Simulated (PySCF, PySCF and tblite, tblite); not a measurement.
**C6H10ClF: a path driven as ring inversion, and NMR exchange**

How fast is ring inversion in C6H10ClF (`F[C@@H]1CCC[C@@H](Cl)C1`), and when do the exchanging lines merge?

Computed with tblite 0.8.0 (tight binding) and PySCF 2.14.0 (DFT, with response routines of our own); each step states its level. Atoms count from 0 throughout.

## (1) The starting structure

18 atoms, charge 0, multiplicity 1; geometry from: force field or distance geometry start.

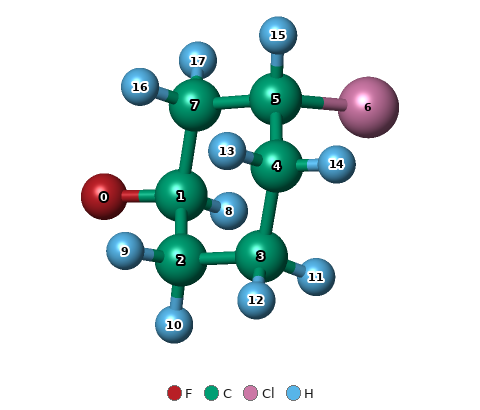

The starting geometry (fluorine red, carbon teal, chlorine pink, hydrogen blue), atoms numbered.

## (2) GFN2-xTB relaxation, start minimum

Job settings and geometry (Å):

```
{"job": {"xc": "GFN2-xTB", "basis": "xTB", "kind": "relax"}, "charge": 0, "multiplicity": 1}
F      0.593000     2.470000    -0.938900
C      0.291900     1.148500    -0.861600
C     -1.065500     0.988900    -0.203600
C     -1.414600    -0.460400     0.060200
C     -0.318800    -1.155000     0.893900
C      1.072500    -0.992400     0.272300
Cl     1.220900    -1.976400    -1.217400
C      1.395100     0.476500    -0.024900
H      0.285800     0.748100    -1.872800
H     -1.104800     1.563000     0.733700
H     -1.839800     1.439700    -0.855800
H     -1.563600    -0.999300    -0.879000
H     -2.370000    -0.526100     0.620400
H     -0.305800    -0.715900     1.890400
H     -0.565100    -2.206100     1.015800
H      1.823700    -1.386500     0.981000
H      1.505000     1.023400     0.918300
H      2.351100     0.566000    -0.543700
```

Command:

```sh
> OMP_NUM_THREADS=1 python ens_run.py task.json out
```

This one command runs the whole study; its stages follow in the order run.

The program printed:

```text
step      E/eV     max force
  0    -741.71023    1.064
  1    -741.75178    0.256
  2    -741.75787    0.148
  3    -741.76228    0.144
  4    -741.76562    0.146
  5    -741.76845    0.117
  6    -741.77011    0.121
  7    -741.77155    0.121
  8    -741.77310    0.094
  9    -741.77483    0.120
 10    -741.77662    0.140
 11    -741.77852    0.129
 12    -741.78055    0.120
 13    -741.78238    0.092
 14    -741.78347    0.060
 15    -741.78394    0.036
 16    -741.78423    0.039
 17    -741.78452    0.042
 18    -741.78480    0.039
 19    -741.78499    0.031
 20    -741.78512    0.030
 21    -741.78523    0.029
 22    -741.78536    0.028
 23    -741.78548    0.028
 24    -741.78558    0.024
 25    -741.78566    0.019
 26    -741.78571    0.020
 27    -741.78574    0.009
 28    -741.78575    0.006
 29    -741.78575    0.006
 30    -741.78576    0.005
 31    -741.78576    0.006
 32    -741.78577    0.006
 33    -741.78577    0.005
 34    -741.78577    0.004
 35    -741.78577    0.003
```

Relaxing gained 0.076 eV and moved the atoms by 0.06 Å on average (rms).

## (3) Relaxed scan, ring torsion 4 driven

Job settings and geometry (Å):

```
{"job": {"xc": "GFN2-xTB", "basis": "xTB", "coordinate": [["t", [4, 5, 7, 1], 1.0]], "kind": "drive"}, "charge": 0, "multiplicity": 1}
F      0.592561     2.465035    -1.019704
C      0.287684     1.125603    -0.850652
C     -1.074662     0.998481    -0.180667
C     -1.399433    -0.473749     0.051271
C     -0.323551    -1.133639     0.910262
C      1.057303    -0.978128     0.286519
Cl     1.139252    -1.926422    -1.237585
C      1.381623     0.479579    -0.005001
H      0.270728     0.692549    -1.858296
H     -1.049181     1.535081     0.770571
H     -1.833608     1.464099    -0.811143
H     -1.458981    -0.988814    -0.909051
H     -2.368184    -0.565609     0.543892
H     -0.301013    -0.664842     1.897302
H     -0.548878    -2.192787     1.043569
H      1.823572    -1.413409     0.933297
H      1.455372     1.019093     0.942659
H      2.340639     0.564196    -0.518898
```

The program printed:

```text
point  coordinate     E/eV
  0    -41.200     -741.73971
  1    -28.200     -741.63057
  2    -14.700     -741.50096
  3     -0.700     -741.39600
  4     13.500     -741.36200
  5     27.600     -741.40431
  6     41.100     -741.48374
  7     54.300     -741.55699
```

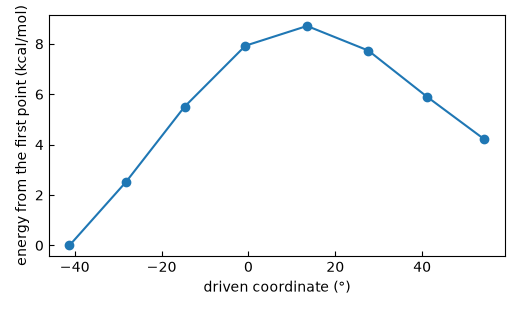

Energy along the scan.

## (4) Relaxed scan, ring torsion 1 driven

Job settings and geometry (Å):

```
{"job": {"xc": "GFN2-xTB", "basis": "xTB", "coordinate": [["t", [1, 2, 3, 4], 1.0]], "kind": "drive"}, "charge": 0, "multiplicity": 1}
F      0.897608     2.389161    -0.010753
C      0.296577     1.327424    -0.667476
C     -1.046525     1.034713     0.007006
C     -1.388662    -0.446325    -0.110468
C     -0.379659    -1.305857     0.664046
C      1.012787    -0.671482     0.649561
Cl     2.259999    -1.950845     0.795456
C      1.242459     0.123091    -0.626687
H      0.166345     1.667238    -1.702297
H     -0.968068     1.311731     1.059953
H     -1.830779     1.646481    -0.439962
H     -1.390343    -0.725652    -1.165513
H     -2.391478    -0.625793     0.277382
H     -0.704700    -1.429663     1.697897
H     -0.332009    -2.298125     0.213593
H      1.162924    -0.021774     1.514899
H      2.270278     0.486806    -0.667822
H      1.070559    -0.514001    -1.494380
```

The program printed:

```text
point  coordinate     E/eV
  0     51.900     -741.54862
  1     38.300     -741.46991
  2     24.400     -741.39765
  3     10.200     -741.37158
  4     -4.100     -741.41608
  5    -18.200     -741.52119
  6    -31.900     -741.64488
  7    -45.100     -741.74563
  8    -57.900     -741.78270
```

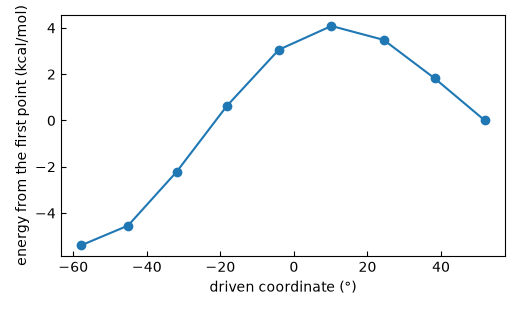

Energy along the scan.

## (5) Nudged elastic band, leg 1

Job settings and geometry (Å):

```
{"job": {"xc": "GFN2-xTB", "basis": "xTB", "kind": "neb"}, "charge": 0, "multiplicity": 1}
F      0.592561     2.465035    -1.019704
C      0.287684     1.125603    -0.850652
C     -1.074662     0.998481    -0.180667
C     -1.399433    -0.473749     0.051271
C     -0.323551    -1.133639     0.910262
C      1.057303    -0.978128     0.286519
Cl     1.139252    -1.926422    -1.237585
C      1.381623     0.479579    -0.005001
H      0.270728     0.692549    -1.858296
H     -1.049181     1.535081     0.770571
H     -1.833608     1.464099    -0.811143
H     -1.458981    -0.988814    -0.909051
H     -2.368184    -0.565609     0.543892
H     -0.301013    -0.664842     1.897302
H     -0.548878    -2.192787     1.043569
H      1.823572    -1.413409     0.933297
H      1.455372     1.019093     0.942659
H      2.340639     0.564196    -0.518898
```

The program printed:

```text
image   E - E0 / eV
  0       0.0000
  1       0.0933
  2       0.2751
  3       0.4183
  4       0.3749
  5       0.2474
  6       0.1985
```

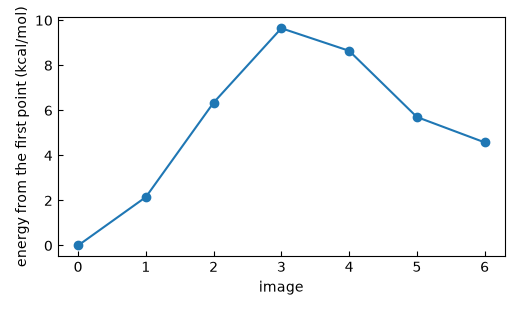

Energy along the band.

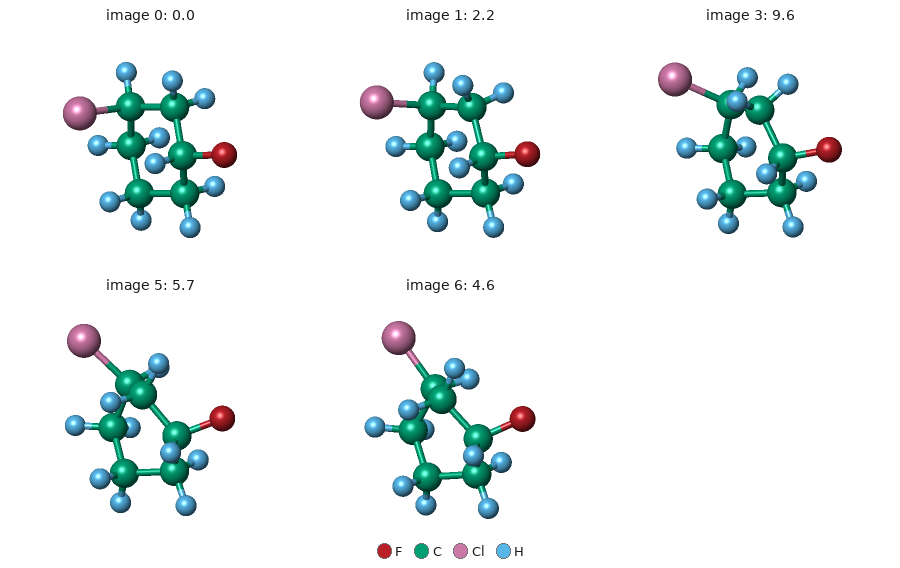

Images along the band, with energies in kcal/mol.

## (6) Saddle search, leg 1

Job settings and geometry (Å):

```
{"job": {"xc": "GFN2-xTB", "basis": "xTB", "kind": "saddle"}, "charge": 0, "multiplicity": 1}
F      0.616552     2.580870    -0.512472
C      0.215123     1.276800    -0.762332
C     -1.095648     1.020049    -0.036376
C     -1.391206    -0.471509    -0.090219
C     -0.410419    -1.194337     0.822284
C      1.059642    -0.886946     0.511358
Cl     1.799528    -2.332728    -0.279241
C      1.372060     0.341662    -0.365648
H      0.050414     1.234950    -1.846262
H     -1.004359     1.347917     1.000845
H     -1.887252     1.603771    -0.508224
H     -1.293606    -0.830053    -1.116304
H     -2.408620    -0.672108     0.245672
H     -0.615938    -0.895604     1.853242
H     -0.569673    -2.271111     0.758484
H      1.606809    -0.803376     1.452201
H      2.106948     0.958355     0.154824
H      1.849645    -0.006604    -1.281829
```

The program printed:

```text
step      E/eV     max force
  0    -741.36747   0.0368
  1    -741.36510   0.0796
  2    -741.36597   0.0281
  3    -741.36539   0.0377
  4    -741.36690   0.0573
  5    -741.36944   0.0443
  6    -741.37310   0.0267
  7    -741.37769   0.0813
  8    -741.37511   0.0114
  9    -741.37796   0.0255
 10    -741.38103   0.0275
 11    -741.38434   0.0162
 12    -741.38905   0.0430
 13    -741.38626   0.0121
 14    -741.38901   0.0176
 15    -741.39186   0.0195
 16    -741.39478   0.0153
 17    -741.39885   0.0291
 18    -741.40290   0.0323
 19    -741.40675   0.0328
 20    -741.41024   0.0344
 21    -741.41332   0.0195
 22    -741.41618   0.0542
 23    -741.41474   0.0095
 24    -741.41631   0.0190
 25    -741.41741   0.0217
 26    -741.41805   0.0110
 27    -741.41818   0.0110
 28    -741.41819   0.0010
lowest wavenumbers (cm-1): -112.4 58.8 221.6 260.7 340.7 381.5
```

Point group C1; 1 imaginary mode, 112i cm⁻¹, carried by F0, C7, H16. It was not shown to link both ends.

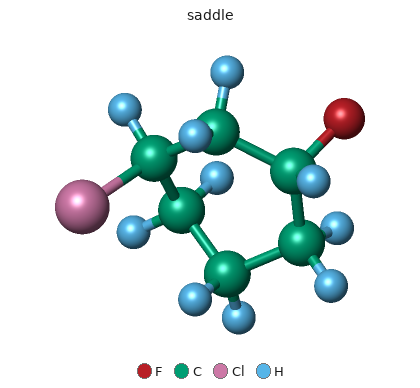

The saddle point.

## (7) Saddle search, leg 1

Job settings and geometry (Å):

```
{"job": {"xc": "GFN2-xTB", "basis": "xTB", "kind": "saddle"}, "charge": 0, "multiplicity": 1}
F      0.636708     2.577714    -0.442975
C      0.219820     1.290530    -0.747826
C     -1.092971     1.020728    -0.030385
C     -1.386741    -0.469679    -0.103520
C     -0.415245    -1.202574     0.811417
C      1.057059    -0.868901     0.533967
Cl     1.865140    -2.325945    -0.162550
C      1.360856     0.318014    -0.399898
H      0.055069     1.297494    -1.832489
H     -1.004587     1.335581     1.011322
H     -1.884303     1.610532    -0.493987
H     -1.281010    -0.816612    -1.132838
H     -2.407720    -0.672970     0.220636
H     -0.641806    -0.927973     1.844075
H     -0.564931    -2.278925     0.721206
H      1.569550    -0.722046     1.487733
H      2.156402     0.912881     0.051053
H      1.758711    -0.077848    -1.334942
```

The program printed:

```text
step      E/eV     max force
  0    -741.36200   0.0651
  1    -741.36584   0.0617
  2    -741.36982   0.0966
  3    -741.37462   0.1028
  4    -741.37992   0.0927
  5    -741.38532   0.1149
  6    -741.39265   0.0366
  7    -741.39885   0.0784
  8    -741.39548   0.0144
  9    -741.39920   0.0252
 10    -741.40289   0.0281
 11    -741.40645   0.0178
 12    -741.41075   0.0443
 13    -741.40832   0.0123
 14    -741.41074   0.0185
 15    -741.41289   0.0195
 16    -741.41473   0.0123
 17    -741.41662   0.0294
 18    -741.41561   0.0076
 19    -741.41662   0.0114
 20    -741.41738   0.0117
 21    -741.41790   0.0063
 22    -741.41816   0.0182
 23    -741.41819   0.0010
lowest wavenumbers (cm-1): -112.5 58.8 221.6 260.7 340.8 381.4
```

Point group C1; 1 imaginary mode, 112i cm⁻¹, carried by F0, C7, H16. It was not shown to link both ends.

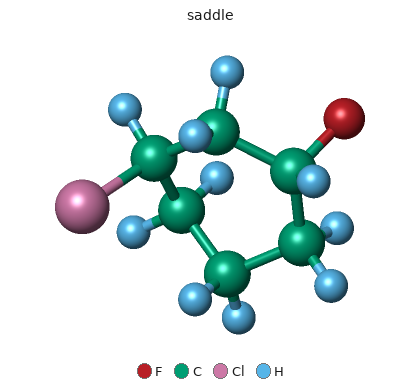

The saddle point.

## (8) Nudged elastic band, leg 2

Job settings and geometry (Å):

```
{"job": {"xc": "GFN2-xTB", "basis": "xTB", "kind": "neb"}, "charge": 0, "multiplicity": 1}
F      0.897608     2.389161    -0.010753
C      0.296577     1.327424    -0.667476
C     -1.046525     1.034713     0.007006
C     -1.388662    -0.446325    -0.110468
C     -0.379659    -1.305857     0.664046
C      1.012787    -0.671482     0.649561
Cl     2.259999    -1.950845     0.795456
C      1.242459     0.123091    -0.626687
H      0.166345     1.667238    -1.702297
H     -0.968068     1.311731     1.059953
H     -1.830779     1.646481    -0.439962
H     -1.390343    -0.725652    -1.165513
H     -2.391478    -0.625793     0.277382
H     -0.704700    -1.429663     1.697897
H     -0.332009    -2.298125     0.213593
H      1.162924    -0.021774     1.514899
H      2.270278     0.486806    -0.667822
H      1.070559    -0.514001    -1.494380
```

The program printed:

```text
image   E - E0 / eV
  0       0.0000
  1       0.0860
  2       0.2010
  3       0.1771
  4       0.0173
  5      -0.1498
  6      -0.1966
```

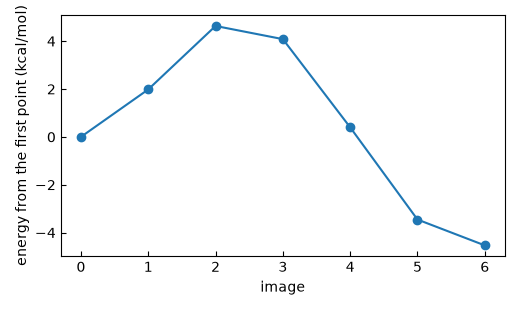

Energy along the band.

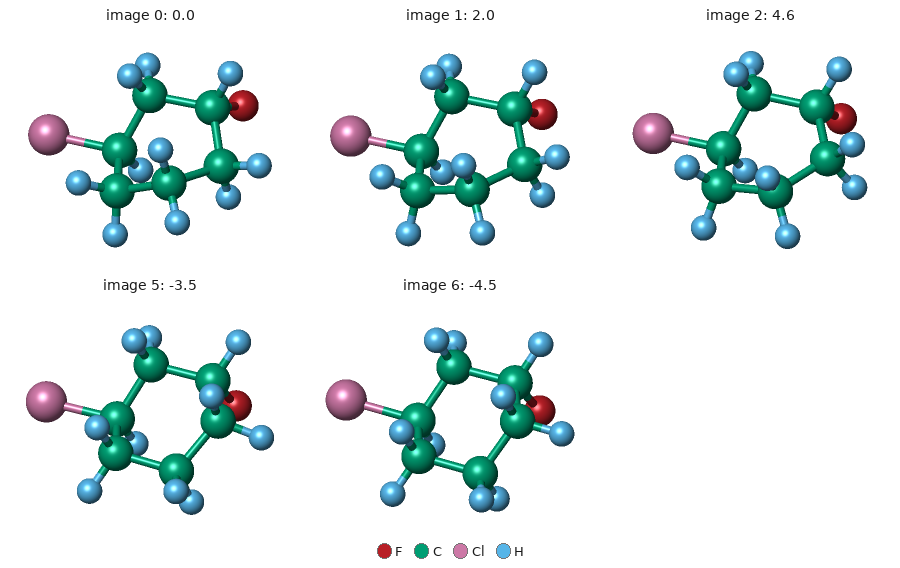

Images along the band, with energies in kcal/mol.

## (9) Saddle search, leg 2

Job settings and geometry (Å):

```
{"job": {"xc": "GFN2-xTB", "basis": "xTB", "kind": "saddle"}, "charge": 0, "multiplicity": 1}
F      0.874287     2.232794     0.344671
C      0.370276     1.344477    -0.598215
C     -1.087592     1.038672    -0.226103
C     -1.453863    -0.417939     0.120481
C     -0.317927    -1.359778     0.574420
C      1.040064    -0.682065     0.638881
Cl     2.305307    -1.940368     0.813158
C      1.285970     0.128084    -0.620370
H      0.436732     1.886015    -1.549411
H     -1.320281     1.680687     0.624077
H     -1.732500     1.357027    -1.046406
H     -1.933231    -0.868280    -0.748250
H     -2.210412    -0.377077     0.905458
H     -0.546157    -1.791722     1.548634
H     -0.244006    -2.186767    -0.135389
H      1.131327    -0.042810     1.520205
H      2.321796     0.470913    -0.659012
H      1.080208    -0.471862    -1.506827
```

The program printed:

```text
step      E/eV     max force
  0    -741.38627   0.0560
  1    -741.37935   0.0866
  2    -741.37424   0.1924
  3    -741.37763   0.0388
  4    -741.37621   0.0561
  5    -741.37680   0.0465
  6    -741.37792   0.0364
  7    -741.37847   0.0827
  8    -741.37841   0.0108
  9    -741.37889   0.0317
 10    -741.37863   0.0046
 11    -741.37892   0.0062
 12    -741.37921   0.0121
 13    -741.37950   0.0114
 14    -741.37992   0.0193
 15    -741.38038   0.0217
 16    -741.38091   0.0110
 17    -741.38162   0.0354
 18    -741.38122   0.0046
 19    -741.38166   0.0120
 20    -741.38213   0.0127
 21    -741.38262   0.0067
 22    -741.38328   0.0209
 23    -741.38394   0.0214
 24    -741.38458   0.0200
 25    -741.38528   0.0333
 26    -741.38590   0.0193
 27    -741.38609   0.0232
 28    -741.38618   0.0050
 29    -741.38619   0.0037
lowest wavenumbers (cm-1): -157.8 41.5 163.5 223.4 314.9 360.1
```

Point group C1; 1 imaginary mode, 158i cm⁻¹, carried by C2, H9, H10, F0. It was not shown to link both ends.

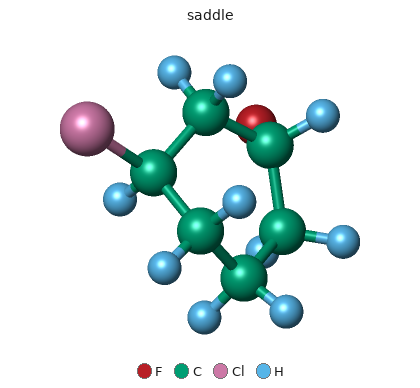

The saddle point.

## (10) Saddle search, leg 2

Job settings and geometry (Å):

```
{"job": {"xc": "GFN2-xTB", "basis": "xTB", "kind": "saddle"}, "charge": 0, "multiplicity": 1}
F      0.852404     2.192648     0.417529
C      0.378488     1.345767    -0.576967
C     -1.092992     1.029469    -0.280242
C     -1.459456    -0.399946     0.178715
C     -0.313778    -1.366695     0.545009
C      1.041408    -0.689399     0.635658
Cl     2.305617    -1.946634     0.807133
C      1.294282     0.131311    -0.615956
H      0.473731     1.929341    -1.500821
H     -1.400947     1.737762     0.490732
H     -1.676913     1.260035    -1.172005
H     -2.048490    -0.869268    -0.609457
H     -2.118164    -0.304292     1.041860
H     -0.536395    -1.859967     1.492237
H     -0.241059    -2.146327    -0.216537
H      1.125616    -0.056626     1.522068
H      2.330393     0.471428    -0.650477
H      1.086255    -0.458608    -1.508479
```

The program printed:

```text
step      E/eV     max force
  0    -741.37158   0.0460
  1    -741.37457   0.0537
  2    -741.37612   0.1120
  3    -741.37574   0.0109
  4    -741.37673   0.0301
  5    -741.37619   0.0062
  6    -741.37675   0.0075
  7    -741.37723   0.0123
  8    -741.37764   0.0123
  9    -741.37813   0.0197
 10    -741.37857   0.0227
 11    -741.37900   0.0121
 12    -741.37950   0.0384
 13    -741.37923   0.0046
 14    -741.37955   0.0127
 15    -741.37989   0.0140
 16    -741.38026   0.0075
 17    -741.38078   0.0224
 18    -741.38047   0.0033
 19    -741.33177   0.7632
 20    -741.38549   0.0947
 21    -741.38558   0.0237
 22    -741.38568   0.0065
 23    -741.38598   0.0218
 24    -741.38596   0.0050
 25    -741.38616   0.0134
 26    -741.38619   0.0037
lowest wavenumbers (cm-1): -157.9 41.6 162.9 223.5 314.9 360.0
```

Point group C1; 1 imaginary mode, 158i cm⁻¹, carried by C2, H9, H10, F0. It was not shown to link both ends.

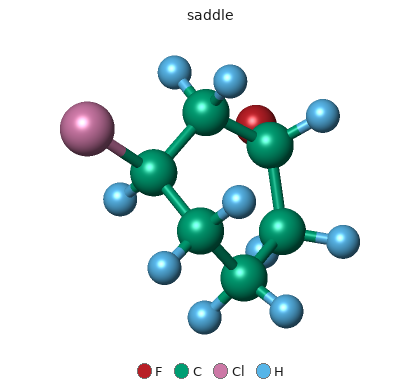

The saddle point.

## (11) Shieldings, start: PBE0/pcSseg-1 in benzene

Job settings and geometry (Å):

```
{"job": {"kind": "nmr", "xc": "PBE0", "basis": "pcSseg-1", "solvent": "benzene", "pop": false}, "charge": 0, "multiplicity": 1}
F      0.592561     2.465035    -1.019704
C      0.287684     1.125603    -0.850652
C     -1.074662     0.998481    -0.180667
C     -1.399433    -0.473749     0.051271
C     -0.323551    -1.133639     0.910262
C      1.057303    -0.978128     0.286519
Cl     1.139252    -1.926422    -1.237585
C      1.381623     0.479579    -0.005001
H      0.270728     0.692549    -1.858296
H     -1.049181     1.535081     0.770571
H     -1.833608     1.464099    -0.811143
H     -1.458981    -0.988814    -0.909051
H     -2.368184    -0.565609     0.543892
H     -0.301013    -0.664842     1.897302
H     -0.548878    -2.192787     1.043569
H      1.823572    -1.413409     0.933297
H      1.455372     1.019093     0.942659
H      2.340639     0.564196    -0.518898
```

The program printed:

```text
coarse grid: 15432 points
cycle   1  E = -794.0221036196  dE =  9.363e-01  |g| = 5.380e-01  |ddm| = 3.676e+00
cycle   2  E = -794.0027226119  dE =  1.938e-02  |g| = 6.784e-01  |ddm| = 9.605e-01
cycle   3  E = -794.0794664254  dE = -7.674e-02  |g| = 6.697e-02  |ddm| = 5.311e-01
cycle   4  E = -794.0801431432  dE = -6.767e-04  |g| = 3.354e-02  |ddm| = 7.461e-02
cycle   5  E = -794.0803751901  dE = -2.320e-04  |g| = 5.693e-03  |ddm| = 3.200e-02
cycle   6  E = -794.0803821731  dE = -6.983e-06  |g| = 1.768e-03  |ddm| = 7.964e-03
final grid: 144320 points
cycle   7  E = -794.1370924937  dE = -6.633e-05  |g| = 9.889e-03  |ddm| = 4.136e-02
cycle   8  E = -794.1370735991  dE =  1.889e-05  |g| = 1.363e-02  |ddm| = 1.998e-02
cycle   9  E = -794.1371158378  dE = -4.224e-05  |g| = 1.287e-03  |ddm| = 1.182e-02
cycle  10  E = -794.1371160890  dE = -2.512e-07  |g| = 3.719e-04  |ddm| = 1.372e-03
cycle  11  E = -794.1371161127  dE = -2.376e-08  |g| = 6.065e-05  |ddm| = 3.026e-04
cycle  12  E = -794.1371161134  dE = -7.087e-10  |g| = 1.630e-05  |ddm| = 7.668e-05
converged SCF energy = -794.1371161134

GIAO shielding tensors (ppm)
atom      isotropic    diamagn.    paramagn.     s11        s22        s33       span
  0 F      386.000     471.329     -85.329    357.534    386.538    413.928     56.394
  1 C       95.410     242.980    -147.570     55.982     74.578    155.670     99.688
  2 C      150.188     247.431     -97.243    140.057    152.101    158.405     18.348
  3 C      165.139     247.020     -81.881    153.770    166.955    174.691     20.921
  4 C      150.304     246.795     -96.491    139.034    147.784    164.093     25.059
  5 C      122.488     247.370    -124.883     93.089    119.691    154.682     61.593
  6 Cl     811.431    1147.337    -335.906    583.563    795.717   1055.013    471.450
  7 C      142.956     247.347    -104.391    131.863    139.697    157.308     25.445
  8 H       26.471      29.261      -2.791     22.596     26.897     29.919      7.322
  9 H       30.310      30.145       0.166     27.074     28.493     35.364      8.291
 10 H       29.442      28.949       0.493     25.090     27.542     35.692     10.602
 11 H       29.629      29.720      -0.091     25.676     29.155     34.056      8.380
 12 H       30.025      28.982       1.042     24.415     27.707     37.952     13.537
 13 H       30.130      30.226      -0.096     26.312     27.448     36.631     10.318
 14 H       29.805      29.488       0.317     25.284     27.935     36.195     10.912
 15 H       27.107      29.681      -2.573     22.316     25.943     33.063     10.747
 16 H       29.944      30.091      -0.147     27.026     27.554     35.252      8.226
 17 H       29.159      29.309      -0.150     25.093     28.216     34.168      9.076
```

It took 24 s on 1 thread of AMD EPYC 7B13, shared host; peak memory 0.99 GiB.

This run: HOMO -8.29 eV, LUMO 0.94 eV; dipole 2.62 D.

[end of part 1 of 3]
